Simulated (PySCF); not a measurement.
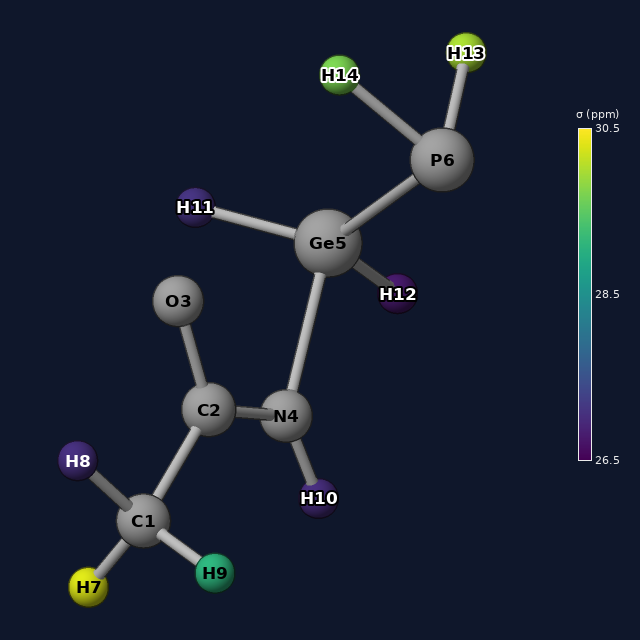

Atoms are coloured by their isotropic NMR shieldings (H only, the others grey). Geometry: a frame of a GFN2-xTB molecular-dynamics simulation, not a minimum. Level of theory: GIAO PBE0/pcSseg-1 NMR shielding, non-relativistic, gas phase (PySCF 2.14.0).

Give the isotropic NMR shieldings of the H atoms atom by atom.

```json
{"atom": "H7", "σ (ppm)": "30.27"}
{"atom": "H8", "σ (ppm)": "27.05"}
{"atom": "H9", "σ (ppm)": "29.08"}
{"atom": "H10", "σ (ppm)": "27.02"}
{"atom": "H11", "σ (ppm)": "27.09"}
{"atom": "H12", "σ (ppm)": "26.80"}
{"atom": "H13", "σ (ppm)": "29.97"}
{"atom": "H14", "σ (ppm)": "29.69"}
```

Timing: the PBE0/pcSseg-1 NMR shielding run behind this (14 atoms in its input) took 56 s (wall time) on one thread (processor not recorded).
